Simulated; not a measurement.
## W(110) + 1 layer Ta(110) / 4.0 Å vacuum / W(110): current against voltage

How does W(110) + 1 layer Ta(110) / 4.0 Å vacuum / W(110) conduct as the bias rises, and where does the voltage fall?

Calculated with an electronic-structure code; plane-wave DFT, PBE, PAW files; density and current solved under bias between two reservoirs (Landauer), atoms on ideal sites.

**1. Set-up**

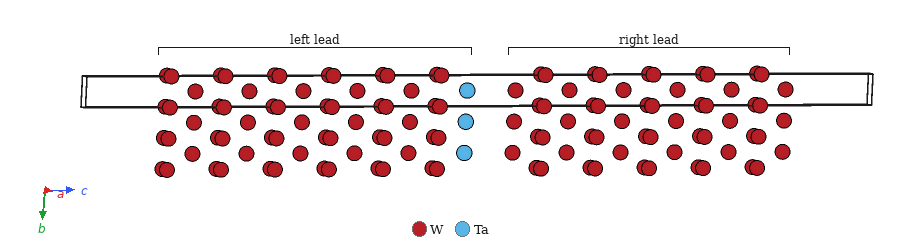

The cell as given, from the side, with the c axis across the page (tungsten red, tantalum blue). 1×3×1 cells are drawn. Some periodic images of atoms are drawn too.

The cell holds 23 atoms: 22 W and 1 Ta. Cell: a = 2.741 Å, b = 2.741 Å, c = 65.147 Å, α = 90.0°, β = 90.0°, γ = 109.5°. It derives from W and Ta. Regions: left lead, 12 atoms (11 W and 1 Ta); right lead, 11 atoms (11 W). Vacuum lies along c.

**2. Current against voltage**

The density is solved on a 7×7 mesh with one point along the slab's normal, since vacuum closes the cell; the transmission takes a finer 16×16 mesh, because tunnelling weighs small parts of the zone. The current is taken at 300 K, and the energy step of 0.036 eV resolves that Fermi function; the density is filled with the wider smearing of 0.1 eV, which the coarser mesh needs. The outer part of each lead acts as a reservoir. Both signs of the bias are run because the two electrodes differ.

input.yaml reads:

```yaml
crystal:
  lattice:
    - [1.5824, -2.2378515411, 0.0]
    - [1.5824, 2.2378515411, 0.0]
    - [0.0, 0.0, 65.1474514739]
  atoms:
    - { symbol: W, position: [0.0, 0.0, 0.1074485623] }
    - { symbol: W, position: [0.5, 0.5, 0.1417991239] }
    - { symbol: W, position: [0.0, 0.0, 0.1761496854] }
    - { symbol: W, position: [0.5, 0.5, 0.2105002469] }
    - { symbol: W, position: [0.0, 0.0, 0.2448508085] }
    - { symbol: W, position: [0.5, 0.5, 0.27920137] }
    - { symbol: W, position: [0.0, 0.0, 0.3135519316] }
    - { symbol: W, position: [0.5, 0.5, 0.3479024931] }
    - { symbol: W, position: [0.0, 0.0, 0.3822530547] }
    - { symbol: W, position: [0.5, 0.5, 0.4166036162] }
    - { symbol: W, position: [0.0, 0.0, 0.4509541777] }
    - { symbol: Ta, position: [0.5, 0.5, 0.4876466438] }
    - { symbol: W, position: [0.5, 0.5, 0.5490458223] }
    - { symbol: W, position: [0.0, 0.0, 0.5833963838] }
    - { symbol: W, position: [0.5, 0.5, 0.6177469453] }
    - { symbol: W, position: [0.0, 0.0, 0.6520975069] }
    - { symbol: W, position: [0.5, 0.5, 0.6864480684] }
    - { symbol: W, position: [0.0, 0.0, 0.72079863] }
    - { symbol: W, position: [0.5, 0.5, 0.7551491915] }
    - { symbol: W, position: [0.0, 0.0, 0.7894997531] }
    - { symbol: W, position: [0.5, 0.5, 0.8238503146] }
    - { symbol: W, position: [0.0, 0.0, 0.8582008761] }
    - { symbol: W, position: [0.5, 0.5, 0.8925514377] }
kpoints:
  mp_grid: { grid: [7, 7, 1] }
hamiltonian:
  xc: pbe
scf:
  occupations: { method: fermi_dirac, width: 0.1 }
  max_iter: 80
output:
  current_voltage:
    leads: [[4, 6], [16, 18]]
    bias: [0.5, -0.5, 1.0, -1.0]
    kmesh: [16, 16]
    de: 0.036
    electrode_ends: [11, 12]
  write_potential: true
  write_density: true
  volumetric_format: npy
  elf: true
```

Run with:

```bash
> dft run input.yaml --threads 4 --pin off --max-ram 15360MiB --backend cpu --events-out ev --progress --plain --runs-dir out
```

Numbers of over 12 decimals in the logs are rounded to 6 here.

The program printed:

```text
Engine: dft, aarch64-unknown-linux-gnu
Pseudopotentials: kind: paw
Pseudopotential: W, paw, valence charge 14, recommended cutoff 420 eV (normal), W.paw
Pseudopotential: Ta, paw, valence charge 13, recommended cutoff 420 eV (normal), Ta.paw
Functional definition: PBE
  parameter kappa = 0.804
  parameter beta = 0.066725
  exchange = pbe_x(kappa = kappa, mu = beta*pi^2/3)
  correlation = pbe_c(beta = beta)
Crystal: 23 atoms, lattice volume = 461.397 Å³
Basis set: ecut = 420 eV, 9159 PW (Γ)
Bands: 193, of which v1, the nominal top of the filled ones, is band 161 counted from 1 (160 counted from 0)
Symmetry: 4 space group operations
Space group: Cmm2 (ITA 35), of the structure as read, at distance tolerance 7.7e-5 Å
k-points: 16 of 49
Non-local potential: W, projectors of the file, l = 0: 3, l = 1: 2, l = 2: 2, l = 3: 1
Non-local potential: Ta, projectors of the file, l = 0: 3, l = 1: 2, l = 2: 2, l = 3: 1
PAW form: soft (Blöchl's): semilocal exchange-correlation on the pseudo side does not see the compensation charge
PAW one-centre angular grid: W, 590 points (default); XC on 64 Gauss nodes
PAW one-centre angular grid: Ta, 590 points (default); XC on 64 Gauss nodes
Initial density: superposition of atomic densities (neutral atoms: chi_scale 0, normalization atom), corrected by the library's trained network
Initial wavefunctions: pseudopotential atomic-orbital guess
Functional: x = pbe(κ = 0.804, μ = 0.219515), c = pbe(β = 0.066725)
SCF iter   1: F=—  HF=-238393.244271 eV  |F-HF|=—  |Δ(HF+E_count)|=         —  Δρ=7.83e-3  dr2=2.01e1  ethr=1.77e-3  ⟨swp⟩=7.7  Hψ=12922  notcnv=0
preconditioner: auto → LDOS  [metal: Δε(μ)=0.010 eV  Ē_g=5.006 eV  σ=0.100 eV  W_gap=0.03  n_scr=120 (ndim 8)  ℏωp=20.2 eV  f_vac=0.162  D(μ)=14.38/eV (n_scr^D=48)  β→1.0]
SCF iter   2: F=—  HF=-238393.075527 eV  |F-HF|=—  |Δ(HF+E_count)|=   1.69e-1  Δρ=1.93e-3  dr2=1.01e-1  ethr=1.77e-3  ⟨swp⟩=1.2  Hψ=3567  notcnv=0  defer=1
SCF iter   3: F=—  HF=-238393.062295 eV  |F-HF|=—  |Δ(HF+E_count)|=   1.32e-2  Δρ=5.46e-4  dr2=5.95e-3  ethr=3.13e-5  ⟨swp⟩=2.1  Hψ=4299  notcnv=0  defer=10
SCF iter   4: F=—  HF=-238393.061779 eV  |F-HF|=—  |Δ(HF+E_count)|=   5.16e-4  Δρ=1.36e-4  dr2=2.65e-4  ethr=1.85e-6  ⟨swp⟩=2.6  Hψ=4664  notcnv=0  defer=10
SCF iter   5: F=—  HF=-238393.061750 eV  |F-HF|=—  |Δ(HF+E_count)|=   2.94e-5  Δρ=4.16e-5  dr2=1.38e-5  ethr=8.25e-8  ⟨swp⟩=3.0  Hψ=5699  notcnv=0  defer=10
SCF iter   6: F=—  HF=-238393.062091 eV  |F-HF|=—  |Δ(HF+E_count)|=   3.41e-4  Δρ=1.30e-5  dr2=1.31e-6  ethr=4.31e-9  ⟨swp⟩=2.6  Hψ=4734  notcnv=0  defer=8
SCF iter   7: F=—  HF=-238393.062091 eV  |F-HF|=—  |Δ(HF+E_count)|=   5.22e-7  Δρ=4.15e-6  dr2=1.29e-7  ethr=4.09e-10  ⟨swp⟩=3.3  Hψ=5824  notcnv=0  defer=8
SCF iter   8: F=-238393.062092 eV  HF=-238393.062092 eV  |F-HF|=7.63e-9  |Δ(HF+E_count)|=   5.71e-8  Δρ=1.17e-6  dr2=1.56e-8  ethr=3.12e-11  ⟨swp⟩=11.9  Hψ=8984  notcnv=0
SCF 1 converged in 8 iterations: F = -238393.062092 eV  dr2 = 1.56e-8
  greatest PAW one-centre occupation: 1.000 electrons in one spin orbital (limit 2), on the W atom at site 0 (counted from 0), in its partial waves of l = 0
bias +0 V, iteration  1: dr2 1.62e-2 eV, mean Fermi level 16.9201 eV
bias +0 V, iteration  2: dr2 5.48e-4 eV, mean Fermi level 16.9221 eV
bias +0 V, iteration  3: dr2 1.55e-4 eV, mean Fermi level 16.9222 eV
bias +0 V, iteration  4: dr2 2.95e-6 eV, mean Fermi level 16.9224 eV
bias +0 V, iteration  5: dr2 2.86e-7 eV, mean Fermi level 16.9225 eV
bias +0 V, iteration  6: dr2 2.50e-8 eV, mean Fermi level 16.9225 eV
bias +0.5 V, iteration  1: dr2 2.34e2 eV, mean Fermi level 16.8995 eV
bias +0.5 V, iteration  2: dr2 2.61e1 eV, mean Fermi level 16.9154 eV
bias +0.5 V, iteration  3: dr2 1.01e0 eV, mean Fermi level 16.9163 eV
bias +0.5 V, iteration  4: dr2 8.04e-3 eV, mean Fermi level 16.9161 eV
bias +0.5 V, iteration  5: dr2 3.24e-4 eV, mean Fermi level 16.9157 eV
bias +0.5 V, iteration  6: dr2 5.97e-5 eV, mean Fermi level 16.9157 eV
bias +0.5 V, iteration  7: dr2 4.89e-6 eV, mean Fermi level 16.9157 eV
bias +0.5 V, iteration  8: dr2 1.27e-6 eV, mean Fermi level 16.9157 eV
bias +0.5 V, iteration  9: dr2 4.56e-8 eV, mean Fermi level 16.9157 eV
bias -0.5 V, iteration  1: dr2 1.41e-1 eV, mean Fermi level 16.9310 eV
bias -0.5 V, iteration  2: dr2 1.03e-2 eV, mean Fermi level 16.9305 eV
bias -0.5 V, iteration  3: dr2 8.78e-5 eV, mean Fermi level 16.9301 eV
bias -0.5 V, iteration  4: dr2 1.52e-5 eV, mean Fermi level 16.9300 eV
bias -0.5 V, iteration  5: dr2 9.16e-7 eV, mean Fermi level 16.9300 eV
bias -0.5 V, iteration  6: dr2 1.20e-7 eV, mean Fermi level 16.9300 eV
bias -0.5 V, iteration  7: dr2 1.50e-8 eV, mean Fermi level 16.9300 eV
bias +1 V, iteration  1: dr2 8.00e-1 eV, mean Fermi level 16.9110 eV
bias +1 V, iteration  2: dr2 6.09e-2 eV, mean Fermi level 16.9066 eV
bias +1 V, iteration  3: dr2 3.42e-3 eV, mean Fermi level 16.9058 eV
bias +1 V, iteration  4: dr2 2.67e-4 eV, mean Fermi level 16.9055 eV
bias +1 V, iteration  5: dr2 1.57e-5 eV, mean Fermi level 16.9054 eV
bias +1 V, iteration  6: dr2 1.31e-6 eV, mean Fermi level 16.9054 eV
bias +1 V, iteration  7: dr2 9.66e-8 eV, mean Fermi level 16.9053 eV
bias -1 V, iteration  1: dr2 1.16e0 eV, mean Fermi level 16.9425 eV
bias -1 V, iteration  2: dr2 9.85e-2 eV, mean Fermi level 16.9392 eV
bias -1 V, iteration  3: dr2 3.54e-3 eV, mean Fermi level 16.9380 eV
bias -1 V, iteration  4: dr2 3.47e-4 eV, mean Fermi level 16.9377 eV
bias -1 V, iteration  5: dr2 6.75e-5 eV, mean Fermi level 16.9377 eV
bias -1 V, iteration  6: dr2 4.80e-6 eV, mean Fermi level 16.9376 eV
bias -1 V, iteration  7: dr2 6.55e-7 eV, mean Fermi level 16.9376 eV
bias -1 V, iteration  8: dr2 3.93e-8 eV, mean Fermi level 16.9376 eV
transmission: 338 of 3358 steps passed
transmission: 672 of 3358 steps passed
[...]
transmission: 3358 of 3358 steps passed
WARN: The output density's exchange-correlation potential varies sharply where the density is thin. Do not read a vacuum level from v_tot or v_xc, or from such a field of the output density. On a cell that repeats whose density bears no net charge and no dipole along the vacuum's axis use v_es (v_loc + v_h of the components); under efield.dipole_correction with no amplitude use v_es + v_field, which holds any externa [...]
SCF converged after 8 iterations
Free energy (F): -238393.062092 eV
Harris-Foulkes:  -238393.062092 eV  (|F-HF|=7.63e-9)
Internal energy: -238392.576620 eV  (E = F + TS)
E sigma→0 (E₀):  -238392.819356 eV
Entropy (-TS):   -0.485471 eV (-21.107 meV/atom)
Fermi energy:    16.920174 eV
--- Per-component energies (eV) ---
  E_band       = -3670.191162
  E_kinetic    = 10258.769565
  E_local      = -414278.261510  (includes V_loc(G=0)·N_el)
  E_nonlocal   = 27.556219
  E_hartree    = 204317.079895
  E_xc         = -6086.033315
  E_vxc        = -5450.660162  (∫ρ·V_xc dr)
  E_paw        = -196770.997966  (= ΣΔE_a)
  E_vpaw       = -2861.727670  (= ΣTr[D̂ρ^β])
  E_aug_tail   = -0.001126  (compensation charges beyond the density's cutoff)
  E_ewald      = 164139.311618
  E_smearing   = -0.485471  (= −TS)
  E_closure    = 0.000000  (closes the sum)
  Σ components = -238393.062092   (vs F -238393.062092, Δ=0.00e0)
--- Band table (eV; the first three rows and the last of 16) ---
  k-point 0: bands = [... 157 lower, 15.9848, 15.9849, 15.9939, 16.3716, 16.4039, 16.4345, 16.5793, 16.9653, ... 28 higher]
  k-point 1: bands = [... 157 lower, 16.0513, 16.1622, 16.1906, 16.2060, 16.4254, 16.4596, 16.4923, 16.6374, ... 28 higher]
  k-point 2: bands = [... 157 lower, 15.5940, 15.5943, 15.6554, 16.4328, 17.7228, 18.0505, 18.0510, 18.1520, ... 28 higher]
  k-point 15: bands = [... 157 lower, 17.6862, 17.7614, 17.8277, 17.8450, 18.0200, 18.1761, 18.2508, 18.2652, ... 28 higher]
--- Current–voltage curve ---
  leads      : [4, 6] from 7.00 to 29.38 and [16, 18] from 35.77 to 58.15 Å, reservoirs outside 21.24 and 43.91
  electrodes : end at 31.77 and 35.77 Å
  density    : 359 bands, filled at a thermal energy of 1.000e-1 eV; current at 300 K
  bias (V)   current (A)   every other point   every other energy   edges, levels   drop (V)   electrons moved   misfit (meV)   iterations
        +0      0.0000e0            0.0000e0             0.0000e0        0.0000e0     +0.000            0.00e0           26.4   6
      +0.5     3.1693e-6           2.4353e-6            3.1701e-6       1.6868e-8     +0.434           2.23e-3           44.2   9
      -0.5    -3.4365e-6          -3.2964e-6           -3.4395e-6       1.6536e-8     -0.441          -1.33e-3           64.5   7
        +1     5.6767e-6           4.5881e-6            5.6697e-6       3.4792e-8     +0.887           2.67e-3          102.2   7
        -1    -6.7266e-6          -6.7183e-6           -6.7376e-6       6.7719e-8     -0.891          -2.49e-3          129.4   8
  At 0 V the conductance is 8.3828e-6 S, 1.1836e14 S/m².
```

It took 28 min on 4 threads of Arm Neoverse V1, shared host; peak memory 5.2 GiB; 1.6 h of CPU time.

This step gave:

```yaml
free_energy: -238393.0621 eV
energy_at_zero_smearing: -238392.8194 eV
fermi_energy: 16.92 eV
conductance_at_0_v: 1.18e14 S/m²
conductance_at_0_v_per_cell: 0.1082 G₀
current_at_0p5_v: 3.17e-6 A
voltage_drop_at_0p5_v: 0.4344 V
current_at_minus_0p5_v: -3.44e-6 A
voltage_drop_at_minus_0p5_v: -0.4410 V
current_at_1_v: 5.68e-6 A
voltage_drop_at_1_v: 0.8871 V
current_at_minus_1_v: -6.73e-6 A
voltage_drop_at_minus_1_v: -0.8912 V
cell_area: 7.082 Å²
i_v_at_the_lowest_positive_bias_per_cell: 0.08181 G₀
```

Cell area 7.082 Å². The current through one cell, I by bias:

```tsv
bias (V)	current through one cell, I (μA)
-1.000	-6.73
-0.500	-3.44
0.000	0
0.500	3.17
1.000	5.68
```

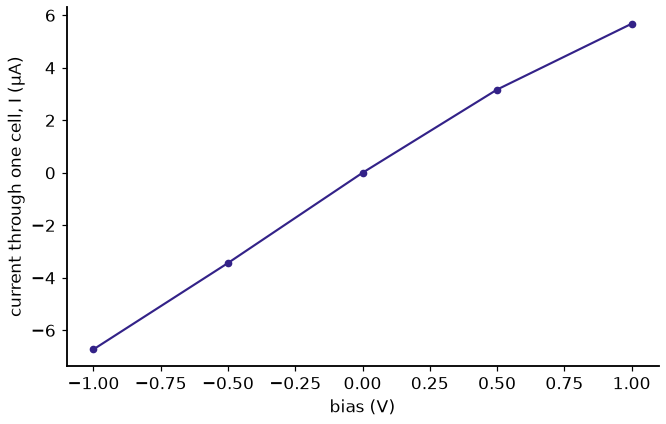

Current through one cell, I, plotted against bias.

Curves for up to five of the biases; the window between the two Fermi levels is ±V/2. Transmission per spin, zone mean against energy, zero at the mean Fermi level; read off at these points:

```tsv
energy (eV)	0 V	0.5 V	-0.5 V	1 V	-1 V
-0.7	-	-	-	0.0632	0.0970
-0.6	-	-	-	0.0753	0.0936
-0.5	-	0.0662	0.0859	0.0589	0.0863
-0.4	-	0.0752	0.0866	0.0647	0.0733
-0.3	-	0.0825	0.0791	0.0672	0.0685
-0.2	0.0781	0.0830	0.0810	0.0963	0.0762
-0.1	0.0956	0.0757	0.0833	0.0699	0.0802
0.0	0.109	0.0820	0.0830	0.0556	0.0687
0.1	0.127	0.0794	0.0902	0.0618	0.0828
0.2	0.143	0.0850	0.103	0.0686	0.0871
0.3	-	0.102	0.130	0.0768	0.0998
0.4	-	0.147	0.171	0.0830	0.102
0.5	-	0.171	0.198	0.103	0.143
0.6	-	-	-	0.130	0.195
0.7	-	-	-	0.162	0.247
```

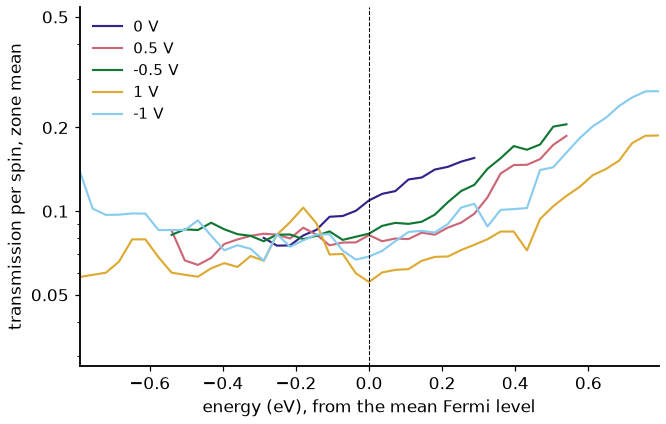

Transmission per spin, zone mean against energy.

Table of open channels of the leads at 0 V, zone mean by energy, zero at the Fermi level:

```tsv
energy (eV)	channels left	channels right
-0.288	0.672	0.672
-0.252	0.672	0.672
-0.216	0.672	0.672
-0.180	0.688	0.688
-0.144	0.688	0.703
-0.108	0.703	0.719
-0.072	0.711	0.727
-0.036	0.820	0.820
0.000	0.859	0.859
0.036	0.891	0.891
0.072	0.859	0.891
0.108	0.961	0.961
0.144	0.961	0.992
0.180	1.02	1.02
0.216	1.04	1.10
0.252	1.11	1.11
0.288	1.12	1.13
```

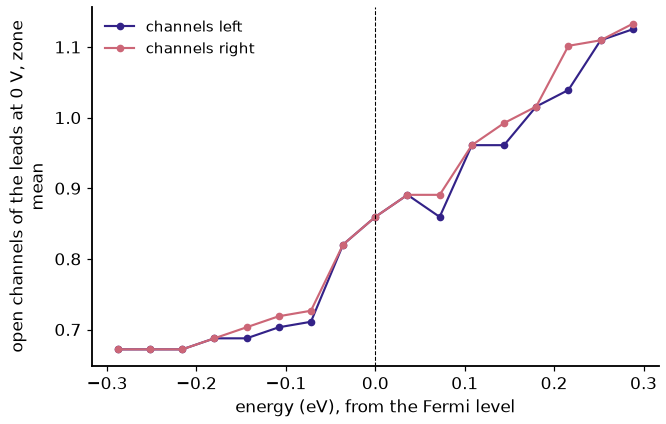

Open channels of the leads at 0 V, zone mean, plotted against energy.

The Hartree potential energy less that at 0 V, planar mean by z:

```tsv
z (Å)	0.5 V (eV)	-0.5 V (eV)	1 V (eV)	-1 V (eV)
0	-0.00752	0.00987	-0.0168	0.0189
5	0.228	-0.226	0.453	-0.453
10	0.242	-0.242	0.481	-0.483
15	0.234	-0.234	0.467	-0.467
20	0.224	-0.220	0.449	-0.443
25	0.206	-0.205	0.425	-0.402
30	0.139	-0.146	0.279	-0.283
35	-0.120	0.0631	-0.213	0.0651
40	-0.192	0.213	-0.376	0.441
45	-0.221	0.235	-0.457	0.475
50	-0.247	0.247	-0.499	0.496
55	-0.257	0.258	-0.516	0.517
60	-0.246	0.249	-0.494	0.499
65	-0.0148	0.0171	-0.0313	0.0335
```

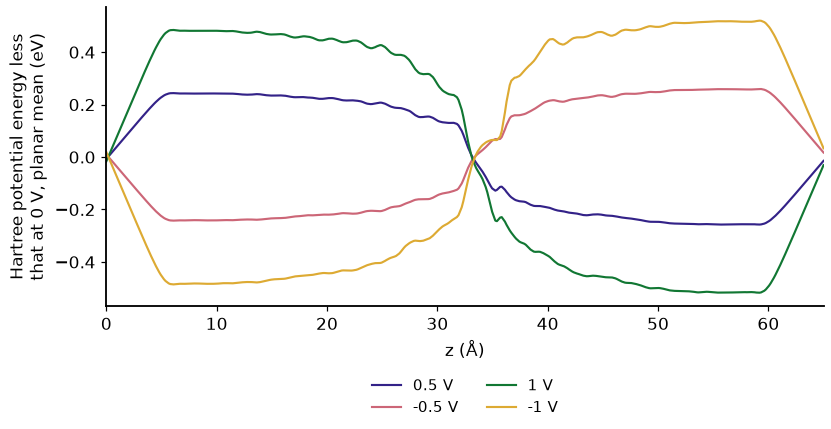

Hartree potential energy less that at 0 V, planar mean, plotted against z.

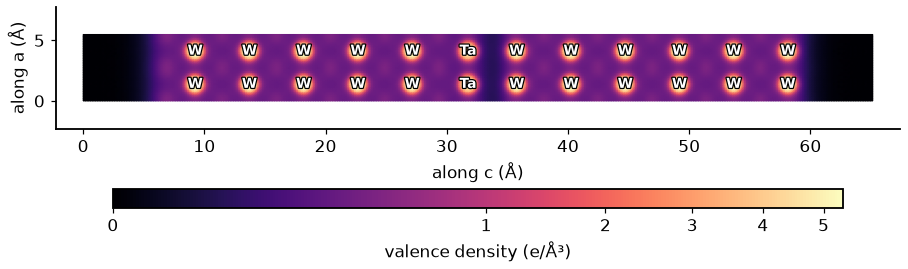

Valence density in the ca plane at fractional y = 0.500, with atoms of W and Ta within 0.2 Å of it. It is the smooth field of the valence electrons, not physical close to the nuclei. The colour scale is stretched toward low values.

(Part 1 of 2 ends here.)

[Logs are printed without paths, hosts, clocks, repeated set-up lines and the standing remarks that a program may print on its own settings, such as how far it seeks lower states.]

[Hosts, paths, dates, database ids (printed as entryN), source tags and the programs' standing remarks are cut or masked in the printed files.]
